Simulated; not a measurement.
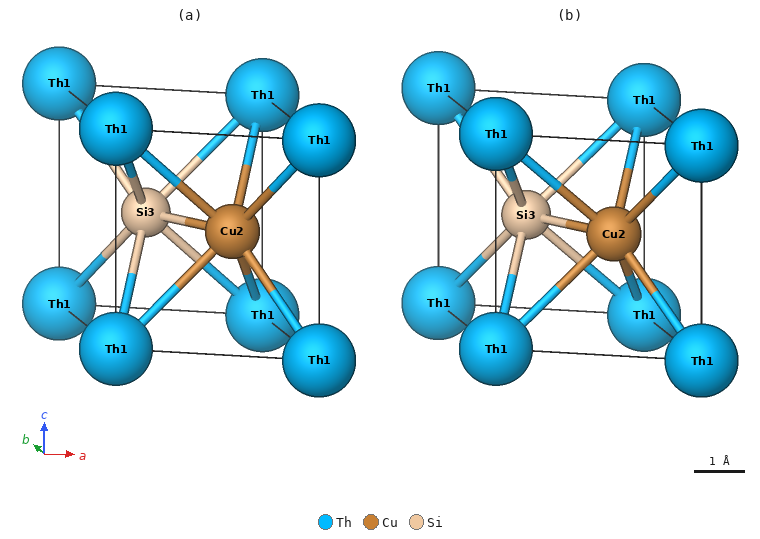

The structure of a crystal of ThCuSi (built on the BaPtSb type) (coarse preliminary run) before (left) and after (right) a relaxation, at one scale.

Style: ball-and-stick. Shown: the cell of the calculation, slightly off an axis.

These are results of DFT PBEsol, scalar-relativistic, plane waves, PAW, not measurements.

The input:
```yaml
crystal:
  lattice:
    - [4.267874394, -1.0e-10, 0.0]
    - [-2.1339371969, 3.6960876454, 0.0]
    - [0.0, 0.0, 4.5963172083]
  atoms:
    - { symbol: Th, position: [0.0, 0.0, 0.0] }
    - { symbol: Cu, position: [0.6666666667, 0.3333333333, 0.5] }
    - { symbol: Si, position: [0.3333333333, 0.6666666667, 0.5] }
basis:
  ecutwfc: 420
  ecutrho_ratio: 4
kpoints:
  mp_grid: { grid: [6, 6, 4] }
hamiltonian:
  xc: pbesol
scf:
  occupations: { method: gaussian, width: 0.05 }
output:
  forces: true
  stress: true
  eigenvalues: true
relax:
  f_tol: 0.04
  max_steps: 40
  cell: { stress_tol: 0.4, fix: [volume] }
```

Run as
```bash
dft run input.yaml --threads 4 --pin off --max-ram 4096MiB --backend cpu --events-out ev --progress --plain --runs-dir out
```

Question: What changed between the two?

Answer: Over 1 accepted move (2 points after the start) the energy falls by 6.4 meV per atom. All forces vanish by symmetry, so only the cell relaxes. The pressure goes from −16.38 to −16.60 GPa. The SCF was repeated once at an unchanged geometry on a basis and grid sized afresh for the cell, which shifted the energy by less than 0.05 meV per atom at most. The atoms keep their places relative to the cell (all moves are under 0.005 Å). The drawn cell changes at constant volume: a = b 4.268 → 4.319 Å (+1.2 %), c 4.596 → 4.488 Å (−2.4 %). Near-neighbour distances that change, for instance: Cu2–Si3 2.464 → 2.494 Å, Th1–Si3 3.369 → 3.355 Å, Th1–Cu2 3.369 → 3.355 Å. The space group stays P-6m2 (No. 187). The run took roughly 25 core-seconds on a shared host.
